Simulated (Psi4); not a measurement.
**Single-point calculation of PH₃O (part 1 of 2)**

The run: single-point calculation of PH₃O. Method and program: OMP2.5/jun-cc-pV(D+d)Z, RHF (Psi4 1.11).

The geometry comes from this level: GFN2-xTB.

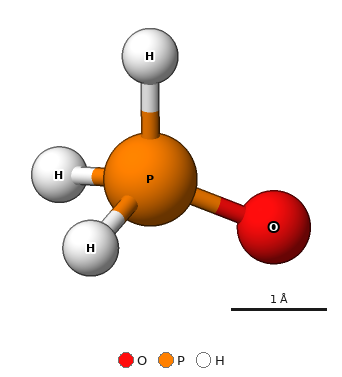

**Figure 1.** The structure as given in the input (ball-and-stick view, seen at a tilt). Bond lengths as drawn: H–P 1.39 Å and O–P 1.45 Å.

Input (run.py)
```python
import psi4

psi4.set_memory(1600000000)
psi4.set_num_threads(1)
psi4.set_output_file('output.dat', False)

m = psi4.geometry("""
0 1
O     -1.381960    -0.328270     0.532950
P     -0.058510    -0.014650     0.022530
H      0.807060     0.564860     0.939400
H      0.663660    -1.098320    -0.454890
H     -0.030250     0.876380    -1.039990
units angstrom
symmetry c1
""")

psi4.set_options({
    'basis': 'jun-cc-pV(D+d)Z',
    'scf_type': 'direct',
    'mp_type': 'conv',
    'guess': 'core',
    'maxiter': 60,
})

e_tot, wfn = psi4.energy("omp2.5", molecule=m, return_wfn=True)
print('E =', round(e_tot, 9))
```

Run on 1 thread of Intel Xeon (Granite Rapids), 64 GiB of memory available, shared host.

Command:
```bash
python run.py
```

The program's output
```
Psi4 1.11 release

   => Loading Basis Set <=

    Name: JUN-CC-PV(D+D)Z
    Role: ORBITAL
    Keyword: BASIS

         ---------------------------------------------------------
                                   SCF
                              RHF Reference
                        1 Threads,   1525 MiB Core
         ---------------------------------------------------------

  ==> Geometry <==

    Molecular point group: c1
    Full point group: C1

    Geometry (in Angstrom), charge = 0, multiplicity = 1:

       Center              X                  Y                   Z               Mass
    ------------   -----------------  -----------------  -----------------  -----------------
         O           -0.932592158699    -0.221076916854     0.359672762308    15.994914619570
         P            0.390857841301     0.092543083146    -0.150747237692    30.973761998420
         H            1.256427841301     0.672053083146     0.766122762308     1.007825032230
         H            1.113027841301    -0.991126916854    -0.628167237692     1.007825032230
         H            0.419117841301     0.983573083146    -1.213267237692     1.007825032230

  Running in c1 symmetry.

  Rotational constants: A =      3.54125  B =      0.60231  C =      0.60213 [cm^-1]
  Rotational constants: A = 106164.02454  B =  18056.87786  C =  18051.37448 [MHz]
  Nuclear repulsion =   66.903001425581039

  Charge       = 0
  Multiplicity = 1
  Electrons    = 26
  Nalpha       = 13
  Nbeta        = 13

  ==> Algorithm <==

  SCF Algorithm Type is DIRECT.
  DIIS enabled.
  MOM disabled.
  Fractional occupation disabled.
  Guess Type is CORE.
  Energy threshold   = 1.00e-08
  Density threshold  = 1.00e-08
  Integral threshold = 1.00e-12

  ==> Primary Basis <==

  Basis Set: JUN-CC-PV(D+D)Z
    Blend: JUN-CC-PV(D+D)Z
    Number of shells: 28
    Number of basis functions: 60
    Number of Cartesian functions: 63
    Spherical Harmonics?: true
    Max angular momentum: 2

   => Loading Basis Set <=

    Name: (JUN-CC-PV(D+D)Z AUX)
    Role: JKFIT
    Keyword: DF_BASIS_SCF

  Starting with a DF guess...

  ==> Integral Setup <==

  DFHelper Memory: AOs need 0.008 GiB; user supplied 1.118 GiB.
  SCF_SUBTYPE=INCORE selected. In-core MEM_DF algorithm will be used.
  Using in-core AOs.

  ==> MemDFJK: Density-Fitted J/K Matrices <==

    J tasked:                   Yes
    K tasked:                   Yes
    wK tasked:                   No
    Memory [MiB]:              1144
    Algorithm:                 Core
    Schwarz Cutoff:           1E-12
    Mask sparsity (%):       0.0000
    Fitting Condition:        1E-10

   => Auxiliary Basis Set <=

  Basis Set: (JUN-CC-PV(D+D)Z AUX)
    Blend: JUN-CC-PVDZ-JKFIT
    Number of shells: 93
    Number of basis functions: 269
    Number of Cartesian functions: 306
    Spherical Harmonics?: true
    Max angular momentum: 3

  Minimum eigenvalue in the overlap matrix is 4.7013572747E-03.
  Reciprocal condition number of the overlap matrix is 8.5682974921E-04.
    Using symmetric orthogonalization.

  ==> Pre-Iterations <==

  SCF Guess: Core (One-Electron) Hamiltonian.

   -------------------------------------------------------
    Irrep   Nso     Nmo     Nalpha   Nbeta   Ndocc  Nsocc
   -------------------------------------------------------
     A         60      60      13      13      13       0
   -------------------------------------------------------
    Total      60      60      13      13      13       0
   -------------------------------------------------------

  ==> Iterations <==

                           Total Energy        Delta E     RMS |[F,P]|

   @DF-RHF iter   1:  -343.47676763147990   -3.43477e+02   1.38342e-01 ADIIS
   @DF-RHF iter   2:  -295.97586208717348    4.75009e+01   7.87582e-02 ADIIS/DIIS
   @DF-RHF iter   3:  -416.70913021001053   -1.20733e+02   1.92480e-02 ADIIS/DIIS
   @DF-RHF iter   4:  -417.30149093605570   -5.92361e-01   5.42880e-03 ADIIS/DIIS
   @DF-RHF iter   5:  -417.34229033556937   -4.07994e-02   2.39446e-03 ADIIS/DIIS
   @DF-RHF iter   6:  -417.34948219643513   -7.19186e-03   9.85365e-04 ADIIS/DIIS
   @DF-RHF iter   7:  -417.35019133697506   -7.09141e-04   7.10928e-04 ADIIS/DIIS
   @DF-RHF iter   8:  -417.35103796789230   -8.46631e-04   5.64060e-05 DIIS
   @DF-RHF iter   9:  -417.35104298390809   -5.01602e-06   3.42218e-05 DIIS
   @DF-RHF iter  10:  -417.35104487726687   -1.89336e-06   5.74000e-06 DIIS
   @DF-RHF iter  11:  -417.35104495053406   -7.32672e-08   8.72234e-07 DIIS
   @DF-RHF iter  12:  -417.35104495350384   -2.96978e-09   1.74376e-07 DIIS
   @DF-RHF iter  13:  -417.35104495360463   -1.00783e-10   1.86520e-08 DIIS
   @DF-RHF iter  14:  -417.35104495360542   -7.95808e-13   2.15467e-09 DIIS

  DF guess converged.

  ==> DirectJK: Integral-Direct J/K Matrices <==

    J tasked:                  Yes
    K tasked:                  Yes
    wK tasked:                  No
    Integrals threads:           1
    Screening Type:           CSAM
    Screening Cutoff:        1E-12
    Incremental Fock:           No

   @RHF iter  15:  -417.35149223637643   -4.17351e+02   4.78041e-05 DIIS
   @RHF iter  16:  -417.35149448857862   -2.25220e-06   7.07355e-06 DIIS
   @RHF iter  17:  -417.35149457674970   -8.81711e-08   3.44014e-06 DIIS
   @RHF iter  18:  -417.35149459477987   -1.80302e-08   9.59153e-07 DIIS
   @RHF iter  19:  -417.35149459734873   -2.56887e-09   3.04425e-07 DIIS
   @RHF iter  20:  -417.35149459778256   -4.33829e-10   7.43248e-08 DIIS
   @RHF iter  21:  -417.35149459781337   -3.08091e-11   1.03464e-08 DIIS
   @RHF iter  22:  -417.35149459781354   -1.70530e-13   7.62411e-10 DIIS
  Energy and wave function converged.

  ==> Post-Iterations <==

    Orbital Energies [Eh]
    ---------------------

    Doubly Occupied:

       1A    -80.037245     2A    -20.513124     3A     -7.571718
       4A     -5.468724     5A     -5.467871     6A     -5.467866
       7A     -1.320736     8A     -0.867893     9A     -0.620030
      10A     -0.619638    11A     -0.567778    12A     -0.448028
      13A     -0.447904

    Virtual:

      14A      0.054460    15A      0.077342    16A      0.079492
      17A      0.079499    18A      0.208162    19A      0.208692
      20A      0.209934    21A      0.262833    22A      0.270039
      23A      0.270049    24A      0.288639    25A      0.411974
      26A      0.517570    27A      0.517667    28A      0.634975
      29A      0.635277    30A      0.731535    31A      0.731876
      32A      0.748626    33A      0.805250    34A      0.951534
      35A      1.166430    36A      1.166894    37A      1.226515
      38A      1.450739    39A      1.462148    40A      1.462173
      41A      1.540643    42A      1.615118    43A      1.615209
      44A      1.832018    45A      1.832383    46A      1.845333
      47A      2.199432    48A      2.297997    49A      2.361496
      50A      2.363119    51A      3.034228    52A      3.034385
      53A      3.206086    54A      3.206340    55A      3.727324
      56A      4.312692    57A      4.312887    58A      4.415311
      59A      4.416114    60A      4.465681

    Final Occupation by Irrep:
              A
    DOCC [    13 ]
    NA   [    13 ]
    NB   [    13 ]

  @RHF Final Energy:  -417.35149459781354

   => Energetics <=

    Nuclear Repulsion Energy =             66.9030014255810386
    One-Electron Energy =                -709.6718808450428924
    Two-Electron Energy =                 225.4173848216483407
    Total Energy =                       -417.3514945978135415

Computation Completed

Properties will be evaluated at   0.000000,   0.000000,   0.000000 [a0]

Properties computed using the SCF density matrix

 Multipole Moments:

 ------------------------------------------------------------------------------------
     Multipole            Electronic (a.u.)      Nuclear  (a.u.)        Total (a.u.)
 ------------------------------------------------------------------------------------

 L = 1.  Multiply by 2.5417464519 to convert [e a0] to [Debye]
 Dipole X            :         -0.6838526            2.2501042            1.5662516
 Dipole Y            :         -0.1668502            0.5367392            0.3698890
 Dipole Z            :          0.2634469           -0.8676454           -0.6041985
 Magnitude           :                                                    1.7190165

 ------------------------------------------------------------------------------------

	total time  =          4 seconds =       0.07 minutes
 MINTS: Wrapper to libmints.

   Calculation information:
      Number of threads:                 1
      Number of atoms:                   5
      Number of AO shells:              28
      Number of SO shells:              28
      Number of primitives:             92
      Number of atomic orbitals:        63
      Number of basis functions:        60

      Number of irreps:                  1
      Integral cutoff                 1.00e-12
      Number of functions per irrep: [  60 ]

 OEINTS: Overlap, kinetic, potential, dipole, and quadrupole integrals
         stored in file 35.

      Computing two-electron integrals...done
      Computed 1599909 non-zero two-electron integrals.
        Stored in file 33.

  Module OCC Options:
  ----------------------------------------------------------------------------
  ACTIVE                        => (empty)
  BASIS_RELATIVISTIC            => (empty)
  BENCH                         => (empty)
  CACHELEVEL                    => (empty)
  CCL_ENERGY                    => (empty)
  CC_MAXITER                    => (empty)
  CC_TYPE                       => (empty)
  CEPA_OS_SCALE                 => (empty)
  CEPA_SOS_SCALE                => (empty)
  CEPA_SS_SCALE                 => (empty)
  CEPA_TYPE                     => (empty)
  CI_TYPE                       => (empty)
  CUBEPROP_BASIS_FUNCTIONS      => (empty)
  CUBEPROP_FILEPATH             => (empty)
  CUBEPROP_ISOCONTOUR_THRESHOLD => (empty)
  CUBEPROP_ORBITALS             => (empty)
  CUBEPROP_TASKS                => (empty)
  CUBIC_BASIS_TOLERANCE         => (empty)
  CUBIC_BLOCK_MAX_POINTS        => (empty)
  CUBIC_GRID_OVERAGE            => (empty)
  CUBIC_GRID_SPACING            => (empty)
  CUTOFF                        => (empty)
  DDX                           => (empty)
  DEBUG                         => (empty)
  DERTYPE                       => (empty)
  DF_BASIS_CC                   => (empty)
  DIE_IF_NOT_CONVERGED          => (empty)
  DIIS_MAX_VECS                 => (empty)
  DIIS_MIN_VECS                 => (empty)
  DKH_ORDER                     => (empty)
  DOCC                          => (empty)
  DO_DIIS                       => (empty)
  DO_LEVEL_SHIFT                => (empty)
  DO_SCS                        => (empty)
  DO_SOS                        => (empty)
  E3_SCALE                      => (empty)
  EA_POLES                      => (empty)
  EKT_EA                        => (empty)
  EKT_IP                        => (empty)
  EP_EA_POLES                   => (empty)
  EP_IP_POLES                   => (empty)
  EP_MAXITER                    => (empty)
  EXTERNAL_POTENTIAL_SYMMETRY   => (empty)
  E_CONVERGENCE                 => 1e-06           !
  FREEZE_CORE                   => (empty)
```

Run time: the Psi4 run behind this (5 atoms in its input) took 13 s of wall time on one thread of Intel Xeon 6975P-C (Granite Rapids). The machine was shared with other jobs, which can slow a run.
